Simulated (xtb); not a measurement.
Run report: CH5AlNO, energy and gradient calculation

System: CH5AlNO, multiplicity 2.
Method: GFN1-xTB (xtb 6.7.1).

A bond length was changed on purpose from its optimised value.

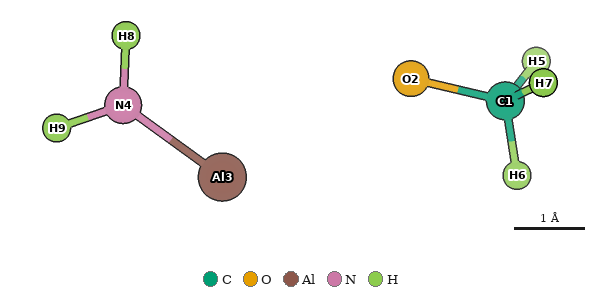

The input geometry (ball-and-stick view, seen at a tilt; atoms are numbered from 1 in the order of the input). Sticks mark near contacts. Bond lengths as drawn: Al–N 1.77 Å, C–H 1.10 Å, C–O 1.39 Å and H–N 1.01 Å.

**Input file (input.xyz)**
```
9
CH5AlNO
C      0.976840     2.334964    -1.775785
O      0.173940     1.288464    -1.327085
Al     0.117600    -0.743200     0.940200
N     -1.253200    -1.862800     0.947100
H      1.311840     2.141564    -2.800785
H      1.868040     2.482264    -1.152885
H      0.410640     3.272864    -1.779285
H     -1.991700    -1.860900     0.260300
H     -1.400400    -2.584600     1.632500
```

Launch command:
```bash
xtb input.xyz --uhf 1 --gfn 1 --grad | tee out.txt
```

**What the program printed**
```
* xtb version 6.7.1
   ID    Z sym.   atoms
    1    6 C      1
    2    8 O      2
    3   13 Al     3
    4    7 N      4
    5    1 H      5-9

           -------------------------------------------------
          |                Calculation Setup                |
           -------------------------------------------------

          program call               : xtb input.xyz --uhf 1 --gfn 1 --grad
          coordinate file            : input.xyz
          omp threads                :                     1

molecular fragmentation (1/2 indicates fragments):
112211122
# atoms in fragment 1/2:     5     4
 fragment masses (1/2) :       31.03       43.00
CMA distance (Bohr)    :   7.620
constraining FC (au)   :  0.0500

           -------------------------------------------------
          |                 G F N 1 - x T B                 |
           -------------------------------------------------

      * Hamiltonian:
        H0-scaling (s, p, d)           1.850000    2.250000    2.000000
        zeta-weighting                 0.000000
      * Dispersion:
        s8                             2.400000
        a1                             0.630000
        a2                             5.000000
        s9                             0.000000
      * Repulsion:
        kExp                           1.500000
        rExp                           1.000000
      * Coulomb:
        alpha                          2.000000
        third order                    atomic
        anisotropic                    false
      * Halogen bond correction:
        rad-scale                      1.300000
        damping                        0.440000

          ...................................................
          :                      SETUP                      :
          :.................................................:
          :  # basis functions                  32          :
          :  # atomic orbitals                  31          :
          :  # shells                           19          :
          :  # electrons                        23          :
          :  # halogen bonds                     0          :
          :  max. iterations                   250          :
          :  Hamiltonian                  GFN1-xTB          :
          :  restarted?                      false          :
          :  GBSA solvation                  false          :
          :  PC potential                    false          :
          :  electronic temp.          300.0000000     K    :
          :  accuracy                    1.0000000          :
          :  -> integral cutoff          0.2500000E+02      :
          :  -> integral neglect         0.1000000E-07      :
          :  -> SCF convergence          0.1000000E-05 Eh   :
          :  -> wf. convergence          0.2000000E-04 e    :
          :  Broyden damping             0.4000000          :
          :  net charge                          0          :
          :  unpaired electrons                  1          :
          ...................................................

 iter      E             dE          RMSdq      gap      omega  full diag
   1    -13.8482403 -0.138482E+02  0.665E+00    6.68       0.0  T
   2    -13.9046051 -0.563648E-01  0.518E+00    4.72       1.0  T
   3    -14.0024731 -0.978680E-01  0.352E+00    7.60       1.0  T
   4    -13.9645129  0.379602E-01  0.220E+00    6.38       1.0  T
   5    -13.8890784  0.754345E-01  0.312E+00    7.12       1.0  T
   6    -13.9909605 -0.101882E+00  0.153E+00    7.15       1.0  T
   7    -14.0231770 -0.322164E-01  0.860E-01    7.45       1.0  T
   8    -14.0324372 -0.926027E-02  0.590E-01    7.45       1.0  T
   9    -14.0334635 -0.102625E-02  0.552E-01    7.46       1.0  T
  10    -14.0398867 -0.642319E-02  0.159E-01    7.48       1.0  T
  11    -14.0399057 -0.189640E-04  0.131E-01    7.48       1.0  T
  12    -14.0398222  0.834821E-04  0.104E-01    7.48       1.0  T
  13    -14.0399234 -0.101203E-03  0.739E-02    7.48       1.0  T
  14    -14.0400100 -0.866474E-04  0.211E-02    7.47       1.6  T
  15    -14.0400124 -0.240130E-05  0.774E-03    7.47       4.3  T
  16    -14.0400130 -0.550290E-06  0.182E-03    7.47      18.3  T
  17    -14.0400130 -0.146470E-07  0.917E-04    7.47      36.3  T
  18    -14.0400130 -0.107899E-07  0.283E-04    7.47     117.8  T
  19    -14.0400130 -0.108162E-08  0.240E-05    7.47    1387.1  T
  20    -14.0400130 -0.727596E-11  0.890E-06    7.47    3744.4  T

   *** convergence criteria satisfied after 20 iterations ***

         #    Occupation            Energy/Eh            Energy/eV
      -------------------------------------------------------------
         1        2.0000           -0.7368891             -20.0518
       ...           ...                  ...                  ...
         6        2.0000           -0.5337746             -14.5247
         7        2.0000           -0.5196886             -14.1414
         8        2.0000           -0.5151094             -14.0168
         9        2.0000           -0.4171766             -11.3520
        10        1.9903           -0.4082456             -11.1089
        11        1.9521           -0.4066907             -11.0666
        12        1.0575           -0.4011931             -10.9170 (HOMO)
        13                         -0.1265830              -3.4445 (LUMO)
        14                         -0.1231899              -3.3522
        15                         -0.1205952              -3.2816
        16                         -0.1107671              -3.0141
        17                         -0.0903559              -2.4587
       ...                                ...                  ...
        31                          0.7472245              20.3330
      -------------------------------------------------------------
                  HL-Gap            0.2746101 Eh            7.4725 eV
             Fermi-level           -0.3338688 Eh           -9.0850 eV

 SCC (total)                   0 d,  0 h,  0 min,  0.011 sec
 SCC setup                      ...        0 min,  0.000 sec (  0.957%)
 Dispersion                     ...        0 min,  0.000 sec (  0.443%)
 classical contributions        ...        0 min,  0.000 sec (  0.173%)
 integral evaluation            ...        0 min,  0.002 sec ( 18.345%)
 iterations                     ...        0 min,  0.005 sec ( 45.629%)
 molecular gradient             ...        0 min,  0.004 sec ( 32.685%)
 printout                       ...        0 min,  0.000 sec (  1.621%)

         :::::::::::::::::::::::::::::::::::::::::::::::::::::
         ::                     SUMMARY                     ::
         :::::::::::::::::::::::::::::::::::::::::::::::::::::
         :: total energy             -13.935825190939 Eh    ::
         :: gradient norm              0.068605725878 Eh/a0 ::
         :: HOMO-LUMO gap              7.472522082164 eV    ::
         ::.................................................::
         :: SCC energy               -14.040012997150 Eh    ::
         :: -> electrostatic           0.084345469087 Eh    ::
         :: repulsion energy           0.106258280052 Eh    ::
         :: dispersion energy         -0.002070473841 Eh    ::
         :: halogen bond corr.         0.000000000000 Eh    ::
         :: add. restraining           0.000000000000 Eh    ::
         :: total charge               0.000000000146 e     ::
         :::::::::::::::::::::::::::::::::::::::::::::::::::::

           -------------------------------------------------
          |                Property Printout                |
           -------------------------------------------------

    * Orbital Energies and Occupations

         #    Occupation            Energy/Eh            Energy/eV
      -------------------------------------------------------------
         1        2.0000           -0.7368891             -20.0518
         2        2.0000           -0.7035990             -19.1459
         3        2.0000           -0.6114617             -16.6387
         4        2.0000           -0.5420771             -14.7507
         5        2.0000           -0.5360982             -14.5880
         6        2.0000           -0.5337746             -14.5247
         7        2.0000           -0.5196886             -14.1414
         8        2.0000           -0.5151094             -14.0168
         9        2.0000           -0.4171766             -11.3520
        10        1.9903           -0.4082456             -11.1089
        11        1.9521           -0.4066907             -11.0666
        12        1.0575           -0.4011931             -10.9170 (HOMO)
        13                         -0.1265830              -3.4445 (LUMO)
        14                         -0.1231899              -3.3522
        15                         -0.1205952              -3.2816
        16                         -0.1107671              -3.0141
        17                         -0.0903559              -2.4587
        18                         -0.0743436              -2.0230
        19                         -0.0734620              -1.9990
        20                         -0.0441296              -1.2008
        21                         -0.0214517              -0.5837
        22                         -0.0090340              -0.2458
        23                         -0.0055752              -0.1517
       ...                                ...                  ...
        31                          0.7472245              20.3330
      -------------------------------------------------------------
                  HL-Gap            0.2746101 Eh            7.4725 eV
             Fermi-level           -0.3338688 Eh           -9.0850 eV

  Mulliken/CM5 charges         n(s)   n(p)   n(d)
     1C     0.20065  0.08281   0.960  2.839  0.000
     2O    -0.55547 -0.61223   1.746  4.810  0.000
     3Al    0.40776  0.44601   1.733  0.595  0.264
     4N    -0.57300 -0.99660   1.433  4.140  0.000
     5H     0.01888  0.07735   0.981  0.000  0.000
     6H     0.03477  0.09227   0.965  0.000  0.000
     7H     0.01700  0.07544   0.983  0.000  0.000
     8H     0.23158  0.42388   0.768  0.000  0.000
     9H     0.21782  0.41106   0.782  0.000  0.000

Wiberg/Mayer (AO) data.
largest (>0.10) Wiberg bond orders for each atom

 ---------------------------------------------------------------------------
     #   Z sym  total        # sym  WBO       # sym  WBO       # sym  WBO
 ---------------------------------------------------------------------------
     1   6 C    3.930 --     2 O    1.075     7 H    0.955     5 H    0.952
                             6 H    0.912
     2   8 O    1.802 --     1 C    1.075     3 Al   0.512     4 N    0.113
     3  13 Al   1.756 --     4 N    1.074     2 O    0.512
     4   7 N    2.965 --     3 Al   1.074     9 H    0.894     8 H    0.884
                             2 O    0.113
     5   1 H    1.001 --     1 C    0.952
     6   1 H    0.982 --     1 C    0.912
     7   1 H    1.002 --     1 C    0.955
     8   1 H    0.938 --     4 N    0.884
     9   1 H    0.945 --     4 N    0.894
 ---------------------------------------------------------------------------

Topologies differ in total number of bonds
Writing topology from bond orders to xtbtopo.mol

 dipole moment from electron density (au)
     X       Y       Z
   0.4048  -0.8672   1.3572  total (Debye):    4.221

           -------------------------------------------------
          | TOTAL ENERGY              -13.935825190939 Eh   |
          | GRADIENT NORM               0.068605725878 Eh/α |
          | HOMO-LUMO GAP               7.472522082164 eV   |
           -------------------------------------------------

------------------------------------------------------------------------
------------------------------------------------------------------------
 total:
 *  cpu-time:     0 d,  0 h,  0 min,  0.018 sec
 * ratio c/w:     1.000 speedup
 SCF:
 *  cpu-time:     0 d,  0 h,  0 min,  0.011 sec
 * ratio c/w:     1.000 speedup
```

**Standard error**
```
normal termination of xtb
```

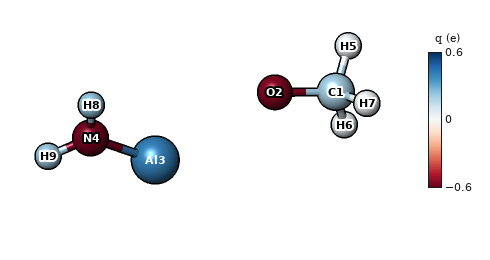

Mulliken charges, as the colour of each atom (ball-and-stick view, seen at a tilt; atoms are numbered from 1 in the order of the input). By element: C +0.20, O −0.56, Al +0.41, N −0.57 and H +0.02 to +0.23 e.

**Results in brief**

| quantity | value |
| --- | --- |
| outcome | converged |
| electrons treated | 23 |
| total energy | −13.935825 hartree |
| dispersion energy | −0.002070 hartree |
| basis functions | 32 |
| largest force | 2.577 eV/Å |
| dipole moment | 4.22 D |
| hardware | 1 thread of Intel Xeon (Sapphire Rapids), 192 GiB of memory available, shared host |
| peak memory | 0.07 GiB |
